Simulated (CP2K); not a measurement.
# C2H2F2 (1,2-difluoroethene) at PM3

What is the energy change on altering one bond length of C2H2F2 (1,2-difluoroethene) at PM3? 

Program for the calculation: CP2K 2026.2.

3 further runs of the same task are left out: 1 that didn't finish, 2 set aside as unsound or not needed.

**1. The molecule**

The species is C2H2F2 (6 atoms), meant as a singlet with charge 0. As SMILES, `F/C=C/F`. Geometry: relaxed at GFN2-xTB.

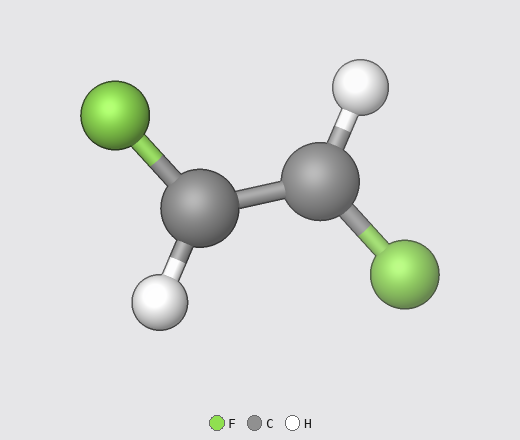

The structure, seen from a chosen angle (fluorine green, carbon grey, hydrogen white).

**2. A single-point energy at PM3**

Contents of run.inp:

```
&FORCE_EVAL
   METHOD QS
   &DFT
      CHARGE 0
      MULTIPLICITY 1
      &QS
         METHOD PM3
         EPS_DEFAULT 1.0E-10
         &SE
            &COULOMB
               CUTOFF [angstrom] 50
               RC_RANGE [angstrom] 0
            &END
            &EXCHANGE
               CUTOFF [angstrom] 50
               RC_RANGE [angstrom] 0
            &END
         &END
      &END
      &POISSON
         PERIODIC NONE
         POISSON_SOLVER ANALYTIC
      &END
      &SCF
         SCF_GUESS ATOMIC
         EPS_SCF 1.0E-06
         MAX_SCF 80
         ADDED_MOS 4
         &DIAGONALIZATION
            ALGORITHM STANDARD
         &END
         &MIXING
            METHOD DIRECT_P_MIXING
            ALPHA 0.4
         &END
      &END
      &PRINT
         &MOMENTS
            PERIODIC F
            REFERENCE COM
            MAX_MOMENT 1
         &END
         &MO ON
            ENERGIES T
            OCCUPATION_NUMBERS T
            NDIGITS 6
            &EACH
               QS_SCF 0
            &END
            ADD_LAST NUMERIC
         &END
         &HIRSHFELD OFF
         &END
      &END
   &END
   &SUBSYS
      &CELL
         ABC [angstrom] 12 10.2 12.9
         PERIODIC NONE
      &END
      &COORD
         F     -1.017590    -0.015390    -1.442920
         C      0.060300     0.029880    -0.656450
         C     -0.061330    -0.030130     0.656450
         F      1.018380     0.015570     1.440960
         H      0.989470     0.117060    -1.198930
         H     -0.989230    -0.116990     1.200890
      &END
      &TOPOLOGY
         &CENTER_COORDINATES
         &END
      &END
   &END
&END

&GLOBAL
   PROJECT_NAME run
   RUN_TYPE ENERGY
   PRINT_LEVEL MEDIUM
&END
```

Run with:

```console
OMP_NUM_THREADS=1 cp2k.psmp run.inp > run.out
```

The program printed:

```text
CP2K| version string:                                       CP2K version 2026.2
[...]
 GLOBAL| Method name                                                        CP2K
[...]
 GLOBAL| Run type                                                         ENERGY
[...]
                             - Atoms:                                          6
[...]
                             - Spherical basis functions:                     18
[...]
 Number of electrons:                                                         24
[...]
     1 P_Mix/Diag. 0.40E+00    0.0     0.96419928       -37.8556892808 -3.79E+01
[...]
    15 DIIS/Diag.  0.37E-06    0.0     0.00000045       -42.1764955316 -2.03E-11
  *** SCF run converged in    15 steps ***
  Core-core repulsion energy [eV]:                           1358.79240892323014
  Core Hamiltonian energy [eV]:                             -1934.79862200304251
  Two-electron integral energy [eV]:                        -1143.34919310816804
  Electronic energy [eV]:                                   -2506.47321855712653
  Total energy [eV]:                                        -1147.68080963389662
  Atomic reference energy [eV]:                              1144.61880486118321
  Heat of formation [kcal/mol]:                               -70.61151311719387
[...]
 SE_DIPOLE| Moment [Debye]          0.00218889       0.00009327      -0.00125307
 SE_DIPOLE| Derivative [a.u.]       0.00000000       0.00000000       0.00000000
 ENERGY| Total FORCE_EVAL ( QS ) energy [hartree]            -42.176495531570509
[...]
```

Run time: 1 s. Hardware: 1 thread of Intel Xeon 6975P-C (Granite Rapids), shared host; peak memory 0.18 GiB.

**3. The distorted shape**

Contents of gas.inp:

```
&GLOBAL
  PROJECT gas
  RUN_TYPE ENERGY
  PRINT_LEVEL MEDIUM
&END

&FORCE_EVAL
  METHOD QS
  &DFT
    CHARGE 0
    MULTIPLICITY 1
    &QS
      METHOD PM3
      EPS_DEFAULT 1.0E-10
      &SE
        &COULOMB
          CUTOFF [angstrom] 50
          RC_RANGE [angstrom] 0
        &END
        &EXCHANGE
          CUTOFF [angstrom] 50
          RC_RANGE [angstrom] 0
        &END
      &END
    &END
    # isolated system
    &POISSON
      PERIODIC NONE
      POISSON_SOLVER ANALYTIC
    &END
    # self-consistent field
    &SCF
      SCF_GUESS ATOMIC
      EPS_SCF 1.0E-06
      MAX_SCF 80
      ADDED_MOS 4
      &DIAGONALIZATION
        ALGORITHM STANDARD
      &END
      &MIXING
        METHOD DIRECT_P_MIXING
        ALPHA 0.4
      &END
    &END
    # extra output
    &PRINT
      &MOMENTS
        PERIODIC F
        REFERENCE COM
        MAX_MOMENT 1
      &END
      &MO ON
        ENERGIES T
        OCCUPATION_NUMBERS T
        NDIGITS 6
        &EACH
          QS_SCF 0
        &END
        ADD_LAST NUMERIC
      &END
      &HIRSHFELD OFF
      &END
    &END
  &END
  # atoms, cell and kinds
  &SUBSYS
    &CELL
      ABC [angstrom] 12.1 10.2 12.9
      PERIODIC NONE
    &END
    &COORD
      F     -0.924770    -0.006701    -1.497381
      C      0.153120     0.038569    -0.710911
      C      0.031490    -0.021441     0.601989
      F      1.111200     0.024259     1.386499
      H      1.082290     0.125749    -1.253391
      H     -0.989230    -0.116990     1.200890
    &END
    &TOPOLOGY
      &CENTER_COORDINATES
      &END
    &END
  &END
&END
```

Run with:

```console
OMP_NUM_THREADS=1 cp2k.psmp -i gas.inp > gas.out 2>&1
```

The program printed:

```text
CP2K| version string:                                       CP2K version 2026.2
[...]
 GLOBAL| Method name                                                        CP2K
[...]
 GLOBAL| Run type                                                         ENERGY
[...]
                             - Atoms:                                          6
[...]
                             - Spherical basis functions:                     18
[...]
 Number of electrons:                                                         24
[...]
     1 P_Mix/Diag. 0.40E+00    0.0     0.96422607       -37.8913161774 -3.79E+01
[...]
    15 DIIS/Diag.  0.36E-06    0.0     0.00000046       -42.1724641729 -2.04E-11
  *** SCF run converged in    15 steps ***
  Core-core repulsion energy [eV]:                           1353.23010586665055
  Core Hamiltonian energy [eV]:                             -1934.32913281801711
  Two-electron integral energy [eV]:                        -1132.94416766878498
  Electronic energy [eV]:                                   -2500.80121665240949
  Total energy [eV]:                                        -1147.57111078575917
  Atomic reference energy [eV]:                              1144.61880486118321
  Heat of formation [kcal/mol]:                               -68.08179738219147
[...]
 SE_DIPOLE| Moment [Debye]          0.07917344       0.00811618      -0.06733476
 SE_DIPOLE| Derivative [a.u.]       0.00000000       0.00000000       0.00000000
 ENERGY| Total FORCE_EVAL ( QS ) energy [hartree]            -42.172464172904021
[...]
```

Run time: 0.88 s. Hardware: 1 thread of Intel Xeon 6975P-C (Granite Rapids), shared host; peak memory 0.18 GiB.

**4. Results**

Level: PM3.

| quantity | value |
| --- | --- |
| first shape: total energy | -42.17650 Eh |
| first shape: dipole moment | 0.00 D |
| first shape: HOMO energy | -10.72 eV |
| first shape: LUMO energy | 0.30 eV |
| first shape: HOMO–LUMO gap | 11.02 eV |
| first shape: heat of formation | -70.6 kcal/mol |
| distorted shape: total energy | -42.17246 Eh |
| distorted shape: dipole moment | 0.10 D |
| distorted shape: HOMO energy | -10.68 eV |
| distorted shape: LUMO energy | 0.35 eV |
| distorted shape: HOMO–LUMO gap | 11.03 eV |
| distorted shape: heat of formation | -68.1 kcal/mol |
| energy change with the C3–H6 bond stretched from 1.079 to 1.187 Å | 0.110 eV |

What this shows: With the C3–H6 bond stretched from 1.079 to 1.187 Å the energy rises by 0.11 eV (10.6 kJ/mol). The first shape isn't relaxed at this level, so the change isn't measured from a minimum.
